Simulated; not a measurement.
## Simulated STM of Au(111)-c(4x2)-Si surface alloy

Aim: Tersoff-Hamann images and vacuum spectra of Au(111)-c(4x2)-Si surface alloy.

Program: an electronic-structure code. Level of theory: plane-wave DFT, r2SCAN, built-in PAW, in the first sound run; inputs show where later runs differ. Results are calculated unless marked as measured.

### 1. Set-up

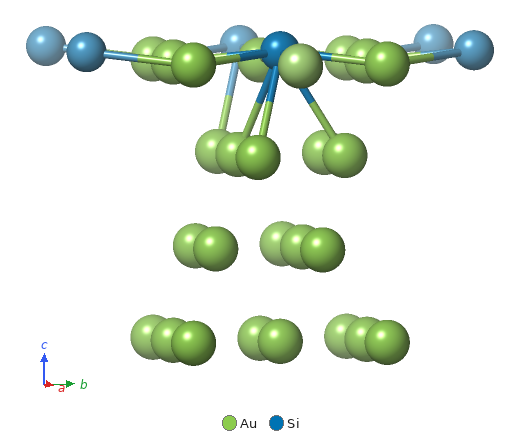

Start, viewed from the side, with the c axis up; gold green, silicon blue. Some periodic images of atoms are drawn too.

The cell holds 16 atoms: 15 Au and 1 Si. Cell: a = 5.770 Å, b = 4.997 Å, c = 24.367 Å, α = 90.0°, β = 90.0°, γ = 90.0°. Vacuum lies along c.

### 2. Relaxing the slab

The structure is relaxed first, because levels and dipoles at a surface follow the positions of the outer atoms.

input.yaml

```yaml
crystal:
  lattice:
    - [5.7699913345, 0.0, 0.0]
    - [0.0, 4.9969590753, 0.0]
    - [0.0, 0.0, 24.3667672949]
  atoms:
    - { symbol: Au, position: [0.0, 0.0, 0.3488357687] }
    - { symbol: Au, position: [0.25, 0.5, 0.3488357687] }
    - { symbol: Au, position: [0.5, 0.0, 0.3488357687] }
    - { symbol: Au, position: [0.75, 0.5, 0.3488357687] }
    - { symbol: Au, position: [0.0, 0.66666667, 0.4455079727] }
    - { symbol: Au, position: [0.25, 0.16666667, 0.4455079727] }
    - { symbol: Au, position: [0.5, 0.66666667, 0.4455079727] }
    - { symbol: Au, position: [0.75, 0.16666667, 0.4455079727] }
    - { symbol: Au, position: [0.0, 0.33333333, 0.5421801767] }
    - { symbol: Au, position: [0.25, 0.83333333, 0.5421801767] }
    - { symbol: Au, position: [0.5, 0.33333333, 0.5421801767] }
    - { symbol: Au, position: [0.75, 0.83333333, 0.5421801767] }
    - { symbol: Au, position: [0.0, 0.0, 0.6388523806] }
    - { symbol: Au, position: [0.25, 0.5, 0.6388523806] }
    - { symbol: Au, position: [0.5, 0.0, 0.6388523806] }
    - { symbol: Si, position: [0.75, 0.5, 0.6511642313] }
kpoints:
  mp_grid: { grid: [5, 6, 1] }
hamiltonian:
  xc: r2scan
scf:
  occupations: { method: fermi_dirac, width: 0.1 }
  convergence: { dr2_threshold: 1.0e-08 }
efield:
  axis: 3
  dipole_correction: true
  ramp_position: 0.97
  ramp_width: 0.06
relax:
  f_tol: 0.015
  max_steps: 90
  constraints: [{ sites: [0, 1, 2, 3, 4, 5, 6, 7] }]
output:
  write_potential: true
  write_density: true
  volumetric_format: npy
```

On the command line:

```
$ dft run input.yaml --threads 4 --pin off --max-ram 12288MiB --backend cpu --events-out ev --progress --plain --runs-dir out
```

Numbers of over 12 decimals in the logs are rounded to 6 here.

Output:

```text
Engine: dft, x86_64-unknown-linux-gnu
Pseudopotentials: kind: paw
Pseudopotential: Au, paw, valence charge 19, recommended cutoff 500 eV (meta_gga), Au.paw
Pseudopotential: Si, paw, valence charge 4, recommended cutoff 500 eV (meta_gga), Si.paw
Functional definition: r2SCAN
  parameter k0 = 0.174
  parameter k1 = 0.065
  parameter a1 = 4.9479
  exchange = r2scan_x(k0 = k0, k1 = k1, a1 = a1)
  correlation = r2scan_c
Crystal: 16 atoms, lattice volume = 702.553 Å³
Basis set: ecut = 500 eV, 17771 PW (Γ), exchange–correlation on 180×160×720 points (64 copies of the dense FFT grid, shifted against one another)
Bands: 174, of which v1, the nominal top of the filled ones, is band 145 counted from 1 (144 counted from 0)
Symmetry: 2 space group operations
Space group: Pm (ITA 6), of the structure as read, at distance tolerance 8.9e-5 Å
k-points: 12 of 30 (time reversal used)
Non-local potential: Au, projectors of the file, l = 0: 3, l = 1: 2, l = 2: 2, l = 3: 1
Non-local potential: Si, projectors of the file, l = 0: 2, l = 1: 2, l = 2: 2
PAW form: soft (Blöchl's): semilocal exchange-correlation on the pseudo side does not see the compensation charge
PAW frozen core: Au, regenerated for the run's functional (the file was generated under x = pbe(κ = 0.804, μ = 0.219515), c = pbe(β = 0.066725))
PAW frozen core: Si, regenerated for the run's functional (the file was generated under x = pbe(κ = 0.804, μ = 0.219515), c = pbe(β = 0.066725))
PAW one-centre angular grid: Au, 590 points (default); XC on 160 Gauss nodes
PAW one-centre angular grid: Si, 302 points (default); XC on 160 Gauss nodes
Initial density: superposition of atomic densities (neutral atoms: chi_scale 0, normalization atom), corrected by the library's trained network
Initial wavefunctions: pseudopotential atomic-orbital guess
Functional: x = r2scan, c = r2scan; τ floored in thin density (d = 2e-4 eV/Å³)
SCF iter   1: F=—  HF=-198087.845631 eV  |F-HF|=—  |Δ(HF+E_count)|=         —  Δρ=9.17e-3  dr2=1.10e0  dr2_τ=5.66e-2  ethr=1.77e-3  p=0.036 e·Å  D=9.30e-3 V/Å  ΔV_dip=-0.23 eV  dr2_dipole=3.21e-4  V_vac-E_F(+/−)=4.74/4.97 eV  ⟨swp⟩=7.0  Hψ=8382  notcnv=0  defer=151
efield: sawtooth ramp at fractional position 0.9700 (set: `efield.ramp_position`, or a place that a band, a saddle search or an elastic batch's reference lends), width 0.0600; the density the first Hamiltonian is built on has a dipole p = 0.036 e·Å; the dipole correction subtracts the counter field D = 9.30e-3 V/Å, which shifts the + side's vacuum level by -0.23 eV against the − side's; the planar-averaged density in the ramp window peaks in size at 2.0e-5 e/Å³
preconditioner: auto → LDOS  [metal: Δε(μ)=0.095 eV  Ē_g=9.223 eV  σ=0.100 eV  W_gap=0.23  n_scr=148 (ndim 8)  ℏωp=18.2 eV  f_vac=0.563  D(μ)=4.83/eV (n_scr^D=10)  β→1.0]
SCF iter   2: F=—  HF=-198087.990434 eV  |F-HF|=—  |Δ(HF+E_count)|=   1.45e-1  Δρ=1.04e-2  dr2=8.05e-1  dr2_τ=9.16e-2  ethr=3.80e-4  p=0.032 e·Å  D=8.14e-3 V/Å  ΔV_dip=-0.20 eV  dr2_dipole=6.08e-5  V_vac-E_F(+/−)=4.90/5.10 eV  ⟨swp⟩=2.8  Hψ=4178  notcnv=0  defer=198
SCF iter   3: F=—  HF=-198087.759683 eV  |F-HF|=—  |Δ(HF+E_count)|=   2.31e-1  Δρ=8.88e-4  dr2=8.35e-3  dr2_τ=1.14e-3  ethr=2.79e-4  p=0.033 e·Å  D=8.58e-3 V/Å  ΔV_dip=-0.21 eV  dr2_dipole=3.57e-5  V_vac-E_F(+/−)=4.89/5.10 eV  ⟨swp⟩=2.8  Hψ=3906  notcnv=0  defer=198
SCF iter   4: F=—  HF=-198087.761450 eV  |F-HF|=—  |Δ(HF+E_count)|=   1.77e-3  Δρ=3.73e-4  dr2=2.22e-3  dr2_τ=1.41e-4  ethr=2.89e-6  p=0.035 e·Å  D=9.00e-3 V/Å  ΔV_dip=-0.22 eV  dr2_dipole=1.75e-5  V_vac-E_F(+/−)=4.93/5.15 eV  ⟨swp⟩=2.8  Hψ=4182  notcnv=0  defer=198
SCF iter   5: F=—  HF=-198087.761035 eV  |F-HF|=—  |Δ(HF+E_count)|=   4.15e-4  Δρ=1.46e-4  dr2=1.29e-4  dr2_τ=1.04e-5  ethr=7.67e-7  p=0.033 e·Å  D=8.60e-3 V/Å  ΔV_dip=-0.21 eV  dr2_dipole=3.88e-8  V_vac-E_F(+/−)=4.93/5.14 eV  ⟨swp⟩=2.0  Hψ=2922  notcnv=0  defer=198
SCF iter   6: F=—  HF=-198087.761085 eV  |F-HF|=—  |Δ(HF+E_count)|=   5.05e-5  Δρ=3.36e-5  dr2=1.66e-5  dr2_τ=1.41e-6  ethr=4.47e-8  p=0.033 e·Å  D=8.59e-3 V/Å  ΔV_dip=-0.21 eV  dr2_dipole=7.46e-7  V_vac-E_F(+/−)=4.93/5.14 eV  ⟨swp⟩=3.1  Hψ=3885  notcnv=0  defer=198
SCF iter   7: F=—  HF=-198087.760716 eV  |F-HF|=—  |Δ(HF+E_count)|=   3.70e-4  Δρ=1.42e-5  dr2=1.75e-6  dr2_τ=1.21e-7  ethr=5.75e-9  p=0.033 e·Å  D=8.55e-3 V/Å  ΔV_dip=-0.21 eV  dr2_dipole=5.46e-8  V_vac-E_F(+/−)=4.93/5.14 eV  ⟨swp⟩=2.0  Hψ=2965  notcnv=0  defer=198
SCF iter   8: F=—  HF=-198087.760716 eV  |F-HF|=—  |Δ(HF+E_count)|=   4.07e-7  Δρ=4.28e-6  dr2=8.79e-8  dr2_τ=7.04e-9  ethr=6.06e-10  p=0.033 e·Å  D=8.54e-3 V/Å  ΔV_dip=-0.21 eV  dr2_dipole=2.82e-9  V_vac-E_F(+/−)=4.93/5.14 eV  ⟨swp⟩=2.0  Hψ=2923  notcnv=0  defer=198
SCF iter   9: F=—  HF=-198087.760716 eV  |F-HF|=—  |Δ(HF+E_count)|=   1.68e-7  Δρ=1.37e-6  dr2=2.51e-8  dr2_τ=2.23e-9  ethr=3.46e-12  p=0.033 e·Å  D=8.53e-3 V/Å  ΔV_dip=-0.21 eV  dr2_dipole=9.33e-10  V_vac-E_F(+/−)=4.93/5.14 eV  ⟨swp⟩=11.2  Hψ=15908  notcnv=0
SCF iter  10: F=-198087.760716 eV  HF=-198087.760716 eV  |F-HF|=3.46e-9  |Δ(HF+E_count)|=   9.08e-9  Δρ=4.14e-7  dr2=1.66e-9  dr2_τ=1.47e-10  ethr=3.46e-12  p=0.033 e·Å  D=8.53e-3 V/Å  ΔV_dip=-0.21 eV  dr2_dipole=1.17e-11  V_vac-E_F(+/−)=4.93/5.14 eV  ⟨swp⟩=9.8  Hψ=14226  notcnv=0
SCF 1 converged in 10 iterations: F = -198087.760716 eV  dr2 = 1.66e-9
  greatest PAW one-centre occupation: 1.003 electrons in one spin orbital (limit 2), on the Au atom at site 14 (counted from 0), in its partial waves of l = 0
relax step   1: F+E_penalty+E_count = -198087.76071620 eV  Δ(F+E_penalty+E_count) = +0.000e0 eV  max|allowed force component| = 7.086e-1 eV/Å  Δτ_max = 0.0000 Å  (10 SCF iters, accepted)
Initial density: handed on by an earlier stage of this run
Initial wavefunctions: those handed on with the density
iter 1 solved again at ethr=5.26e-5 eV; its pass at ethr=3.10e-3 eV (dr2=1.52e-1 eV) is discarded
SCF iter   1: F=—  HF=-198085.490941 eV  |F-HF|=—  |Δ(HF+E_count)|=         —  Δρ=3.48e-3  dr2=1.49e-1  dr2_τ=1.17e1  ethr=5.26e-5  p=0.033 e·Å  D=8.53e-3 V/Å  ΔV_dip=-0.21 eV  dr2_dipole=1.09e-2  V_vac-E_F(+/−)=4.94/5.15 eV  ⟨swp⟩=2.0  Hψ=8521  notcnv=0  defer=174
[...]
SCF 15 converged in 9 iterations: F = -198088.134722 eV  dr2 = 1.40e-9
relax step  15: F+E_penalty+E_count = -198088.13472166 eV  Δ(F+E_penalty+E_count) = -4.383e-4 eV  max|allowed force component| = 4.885e-3 eV/Å  Δτ_max = 0.0165 Å  (9 SCF iters, accepted)
NSCF: frozen V_eff on 12 k-points
the band table was solved once a step of the walk had ended and its energy, with any forces and stress, was formed, with the checks that follow a solve (10856 applications of the Hamiltonian). They found nothing against the state; the energy, forces and stress were not computed again (output.eigenvalues in the input reference)
iter 1 solved again at ethr=1.00e-12 eV; its pass at ethr=3.10e-3 eV (dr2=1.42e-9 eV) is discarded
SCF iter   1: F=—  HF=-198088.134722 eV  |F-HF|=—  |Δ(HF+E_count)|=         —  Δρ=4.11e-7  dr2=1.40e-9  dr2_τ=1.19e-10  ethr=1.00e-12  p=-0.004 e·Å  D=-9.06e-4 V/Å  ΔV_dip=0.02 eV  dr2_dipole=4.14e-11  V_vac-E_F(+/−)=5.21/5.19 eV  ⟨swp⟩=2.1  Hψ=7654  notcnv=0
efield: sawtooth ramp at fractional position 0.9700 (kept from the solve that this one continues, or follows in the run), width 0.0600; the density the first Hamiltonian is built on has a dipole p = -0.004 e·Å; the dipole correction subtracts the counter field D = -9.06e-4 V/Å, which shifts the + side's vacuum level by +0.02 eV against the − side's; the planar-averaged density in the ramp window peaks in size at 1.0e-5 e/Å³
preconditioner: auto → LDOS  [metal: Δε(μ)=0.108 eV  Ē_g=9.273 eV  σ=0.100 eV  W_gap=0.25  n_scr=148 (ndim 8)  ℏωp=18.2 eV  f_vac=0.562  D(μ)=4.78/eV (n_scr^D=10)  β→1.0]
iter 2 met the thresholds in force, and the SCF goes on: an eigenvalue changes by 3.97 meV, over its tolerance of 3.16 meV (output.eigenvalues, Limitations)
SCF iter   2: F=-198088.134722 eV  HF=-198088.134722 eV  |F-HF|=3.20e-10  |Δ(HF+E_count)|=   2.79e-9  Δρ=2.84e-7  dr2=1.37e-9  dr2_τ=6.37e-11  ethr=1.00e-12  p=-0.004 e·Å  D=-9.07e-4 V/Å  ΔV_dip=0.02 eV  dr2_dipole=6.98e-11  V_vac-E_F(+/−)=5.21/5.19 eV  ⟨swp⟩=9.0  Hψ=12897  notcnv=0
iter 3 met the thresholds in force, and the SCF goes on: an eigenvalue changes by 3.37 meV, over its tolerance of 3.16 meV (output.eigenvalues, Limitations)
SCF iter   3: F=-198088.134722 eV  HF=-198088.134722 eV  |F-HF|=8.15e-10  |Δ(HF+E_count)|=  2.91e-11  Δρ=1.23e-7  dr2=2.26e-10  dr2_τ=9.50e-12  ethr=1.00e-12  p=-0.004 e·Å  D=-9.06e-4 V/Å  ΔV_dip=0.02 eV  dr2_dipole=9.66e-13  V_vac-E_F(+/−)=5.21/5.19 eV  ⟨swp⟩=7.0  Hψ=12523  notcnv=0
Mixer restart at iter 3: flushing history
SCF iter   4: F=-198088.134722 eV  HF=-198088.134722 eV  |F-HF|=6.02e-9  |Δ(HF+E_count)|=   1.43e-9  Δρ=2.34e-7  dr2=5.53e-9  dr2_τ=3.47e-11  ethr=1.00e-12  p=-0.004 e·Å  D=-9.07e-4 V/Å  ΔV_dip=0.02 eV  dr2_dipole=7.48e-10  V_vac-E_F(+/−)=5.21/5.19 eV  ⟨swp⟩=8.5  Hψ=13778  notcnv=0
SCF 16 converged in 4 iterations: F = -198088.134722 eV  dr2 = 5.53e-9
NSCF: frozen V_eff on 12 k-points
the band table was solved once a step of the walk had ended and its energy, with any forces and stress, was formed, with the checks that follow a solve (7781 applications of the Hamiltonian). They found nothing against the state; the energy, forces and stress were not computed again (output.eigenvalues in the input reference)
WARN: The output density's exchange-correlation potential varies sharply where the density is thin. Do not read a vacuum level from v_tot or v_xc, or from such a field of the output density. On a cell that repeats whose density bears no net charge and no dipole along the vacuum's axis use v_es (v_loc + v_h of the components); under efield.dipole_correction with no amplitude use v_es + v_field, which holds any externa [...]
SCF converged after 4 iterations
an eigenvalue changed by more than its tolerance at an iteration that met the thresholds in force, so the SCF went on 2 times, its first undamped step at iteration 3: the last check found none over its tolerance
Free energy (F): -198088.134722 eV
Harris-Foulkes:  -198088.134722 eV  (|F-HF|=6.02e-9)
Internal energy: -198087.974459 eV  (E = F + TS)
E sigma→0 (E₀):  -198088.054590 eV
Entropy (-TS):   -0.160263 eV (-10.016 meV/atom)
Fermi energy:    4.450460 eV
Dipole field:    D = -0.000927 V/Å  (p = -0.003598 e·Å, saw-weighted, corrected)
Work function:   Φ+ = 5.2134 eV   Φ− = 5.1908 eV
Levels:          The Fermi level and band energies are counted from a zero that moves with the ramp; work functions are not
--- Per-component energies (eV) ---
  E_band       = -7904.879331
  E_kinetic    = 9114.722158
  E_local      = -438215.019911  (includes V_loc(G=0)·N_el)
  E_nonlocal   = 1161.916853
  E_hartree    = 214996.910779
  E_xc         = -3315.235432
  E_vxc        = -4643.306665  (∫ρ·V_xc dr)
  E_paw        = -146488.607966  (= ΣΔE_a)
  E_vpaw       = -5634.911207  (= ΣTr[D̂ρ^β])
  E_aug_tail   = 0.010623  (compensation charges beyond the density's cutoff)
  E_vtau       = 317.937573  (kinetic-family band-sum trace: ∫τ·v_τ [+ j·A + Jᵃ·Aᵃ] dr)
  E_efield     = 0.000002  (sawtooth field / dipole correction)
  E_vefield    = -0.072637  (∫n·V_field dr)
  E_ewald      = 164660.049724
  E_core_change = -2.721289  (= ΣΔE_core)
  E_smearing   = -0.160263  (= −TS)
  E_closure    = 0.000000  (closes the sum)
  Σ components = -198088.134722   (vs F -198088.134722, Δ=0.00e0)
--- Forces (eV/Å), atoms counted from 1 ---
  atom   1  Au    -0.00979146     0.01416688    -0.35791820
  atom   2  Au     0.00000000    -0.05417602    -0.37265674
  atom   3  Au     0.00979146     0.01416688    -0.35791820
  atom   4  Au     0.00000000     0.03563577    -0.28116217
  atom   5  Au    -0.12863456     0.10216795     0.34840685
  atom   6  Au     0.00000000     0.00442934     0.32187779
  atom   7  Au     0.12863456     0.10216795     0.34840685
  atom   8  Au     0.00000000    -0.22700849     0.34983411
  atom   9  Au     0.00132201     0.00066712     0.00012664
  atom  10  Au     0.00000000     0.00447386     0.00126415
  atom  11  Au    -0.00132201     0.00066712     0.00012664
  atom  12  Au     0.00000000     0.00141364     0.00151848
  atom  13  Au     0.00235555    -0.00129552     0.00039475
  atom  14  Au     0.00000000    -0.00108008    -0.00131174
  atom  15  Au    -0.00235555    -0.00129552     0.00039475
  atom  16  Si     0.00000000     0.00489346    -0.00136035
  max |Σ_I F_I| component: 2.36e-5 eV/Å
--- Band table (eV; the first three rows and the last of 12) ---
  k-point 0: bands = [... 141 lower, 4.0572, 4.3386, 4.5506, 4.6738, 4.8639, 5.2002, 5.6670, 5.9596, ... 25 higher]
  k-point 1: bands = [... 141 lower, 3.4781, 4.0115, 4.3731, 4.6371, 4.6756, 4.9364, 5.6715, 5.9465, ... 25 higher]
  k-point 2: bands = [... 141 lower, 3.5260, 3.8191, 3.9388, 4.5743, 4.6529, 5.2437, 5.6512, 5.6701, ... 25 higher]
  k-point 11: bands = [... 141 lower, 2.7527, 2.8705, 3.1051, 3.4431, 3.8063, 4.1217, 4.9703, 5.4836, ... 25 higher]
--- Relaxed structure (15 steps of the walk, 15 accepted, 0 SCFs on fresh bases) ---
  F+E_penalty+E_count = -198088.13472166 eV   max|allowed force component| = 4.885e-3 eV/Å
  atoms:
    - { symbol: Au, position: [0.0, 0.0, 0.3488357687] }
    - { symbol: Au, position: [0.25, 0.5, 0.3488357687] }
    - { symbol: Au, position: [0.5, 0.0, 0.3488357687] }
    - { symbol: Au, position: [0.75, 0.5, 0.3488357687] }
    - { symbol: Au, position: [0.0, 0.66666667, 0.445508] }
    - { symbol: Au, position: [0.25, 0.16666667, 0.445508] }
    - { symbol: Au, position: [0.5, 0.66666667, 0.445508] }
    - { symbol: Au, position: [0.75, 0.16666667, 0.445508] }
    - { symbol: Au, position: [-0.000694346, 0.335046, 0.543029] }
    - { symbol: Au, position: [0.25, 0.839826, 0.543062] }
    - { symbol: Au, position: [0.500694, 0.335046, 0.543029] }
    - { symbol: Au, position: [0.75, 0.824628, 0.553560] }
    - { symbol: Au, position: [0.00337607, 0.051132, 0.648140] }
    - { symbol: Au, position: [0.25, 0.559767, 0.646482] }
    - { symbol: Au, position: [0.496624, 0.051132, 0.648140] }
    - { symbol: Si, position: [0.75, 0.459798, 0.632328] }
```

It took 13 min on 4 threads of Intel Xeon Platinum 8488C (Sapphire Rapids), shared host; peak memory 4.9 GiB; 50 min of CPU time.

Relaxation path:

```csv
step,energy less that of the first step (eV),largest force component (eV/Å)
1,0.0000,0.7086
2,-0.2449,0.4814
3,-0.3248,0.0800
4,-0.3282,0.0308
5,-0.3292,0.0503
6,-0.3309,0.0733
7,-0.3434,0.1429
8,-0.3641,0.1520
9,-0.3699,0.0473
10,-0.3711,0.0148
11,-0.3714,0.0144
12,-0.3723,0.0296
13,-0.3732,0.0457
14,-0.3736,0.0389
15,-0.3740,0.0049
```

The run keeps the 2 symmetry operations that it works with, so distortions that break them were not tested.

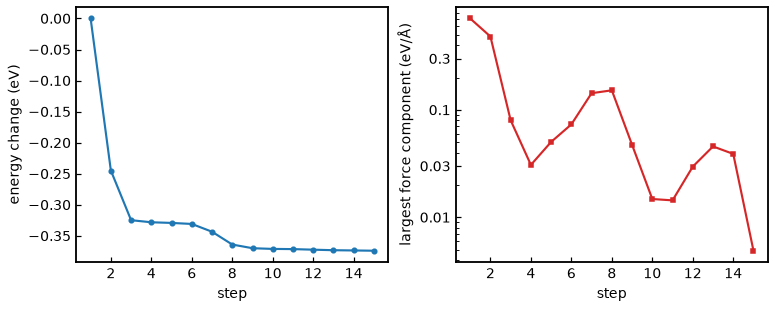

Energy and largest force along the relaxation.

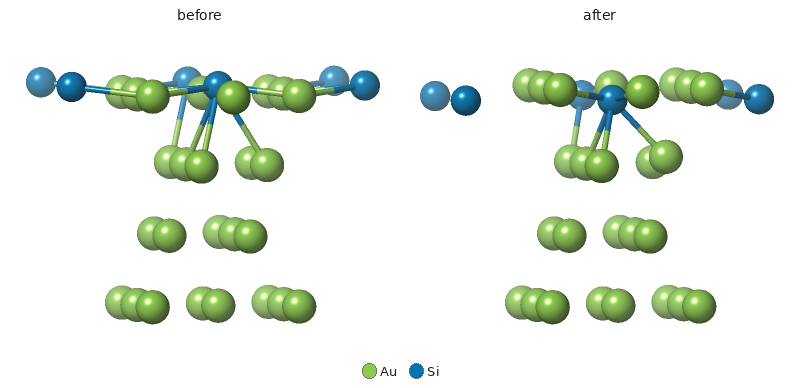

The structure before and after the relaxation, drawn at the same scale. Bonds to atoms that aren't drawn are left out.

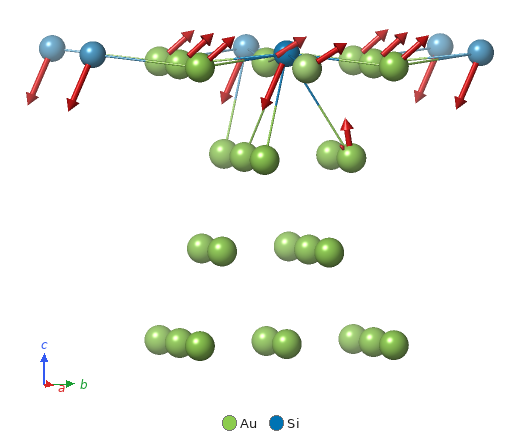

Displacements in the relaxation, exaggerated; the longest in the cell stands for 0.50 Å. Some periodic images of atoms are drawn too.

The atoms that moved most (Å):

```csv
atom,dx,dy,dz,length
Si16,0.000,-0.201,-0.459,0.501
Au14,0.000,0.299,0.186,0.352
Au13,0.019,0.256,0.226,0.342
Au15,-0.019,0.256,0.226,0.342
Au12,0.000,-0.044,0.277,0.281
Au10,0.000,0.032,0.021,0.039
Au11,0.004,0.009,0.021,0.023
Au9,-0.004,0.009,0.021,0.023
```

The relaxed structure:

```cif
data_structure
_symmetry_space_group_name_H-M 'P 1'
_symmetry_Int_Tables_number 1
_cell_length_a 5.7700
_cell_length_b 4.9970
_cell_length_c 24.3668
_cell_angle_alpha 90.000
_cell_angle_beta 90.000
_cell_angle_gamma 90.000
_cell_volume 702.55
loop_
_atom_site_label
_atom_site_type_symbol
_atom_site_fract_x
_atom_site_fract_y
_atom_site_fract_z
_atom_site_occupancy
Au1 Au 0.00000 0.00000 0.34884 1
Au2 Au 0.25000 0.50000 0.34884 1
Au3 Au 0.50000 0.00000 0.34884 1
Au4 Au 0.75000 0.50000 0.34884 1
Au5 Au 0.00000 0.66667 0.44551 1
Au6 Au 0.25000 0.16667 0.44551 1
Au7 Au 0.50000 0.66667 0.44551 1
Au8 Au 0.75000 0.16667 0.44551 1
Au9 Au 0.99931 0.33505 0.54303 1
Au10 Au 0.25000 0.83983 0.54306 1
Au11 Au 0.50069 0.33505 0.54303 1
Au12 Au 0.75000 0.82463 0.55356 1
Au13 Au 0.00338 0.05113 0.64814 1
Au14 Au 0.25000 0.55977 0.64648 1
Au15 Au 0.49662 0.05113 0.64814 1
Si16 Si 0.75000 0.45980 0.63233 1
```

Numbers from this step:

- energy at zero smearing: -198088.0546 eV
- work function, upper face: 5.213 eV
- work function, lower face: 5.191 eV
- dipole along the normal: -0.003598 e·Å
- step between the vacuum levels: 0.02258 eV

The relaxation took 15 steps and lowered the energy by 0.37 eV; the largest force on the free atoms ends at 0.0049 eV/Å.

The work function of the upper face is 5.21 eV.

[end of part 1 of 3]

[Logs are printed without paths, hosts, clocks, repeated set-up lines and the standing remarks that a program may print on its own settings, such as how far it seeks lower states.]

[Hosts, paths, dates, database ids (printed as entryN), source tags and the programs' standing remarks are cut or masked in the printed files.]
